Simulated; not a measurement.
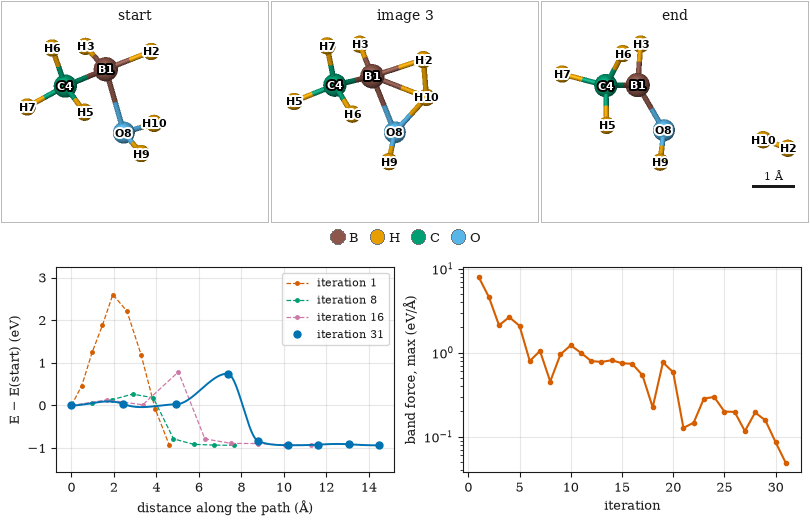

NEB run on CH$_{7}$BO. Images are numbered from 0 (start) to 8 (end). The plot follows the band through its iterations. The picture is a ball-and-stick view, seen from a free direction.

These are results of RKS PBE-D4/6-31G*, not measurements. Set-up: 7 movable images; climbing image; force threshold 0.05 eV/Å; iteration limit 60; starting path through a guess of the saddle point.

**Judge this run.**

The run is converged, with reservations. The band converged in 31 iterations. The largest component of the band force went from 8 to 0.048 eV/Å. The climbing image converged on the top of the path. Its vibrational analysis gives one imaginary mode (1174i cm⁻¹), as a transition state must have. The first iteration put the highest image at 2.60 eV. Forward barrier 0.75 eV, backward barrier 1.68 eV, with image 3 at the top; the reaction energy is −0.93 eV.

Wall times: PBE-D4/6-31G* vibrational analysis, 52 s; PBE-D4/6-31G* path search (10 atoms), 5.1 min. They ran on one thread of Arm Neoverse V2. Each time covers all that its run computed. The hosts were shared with other jobs. The program was a development build.
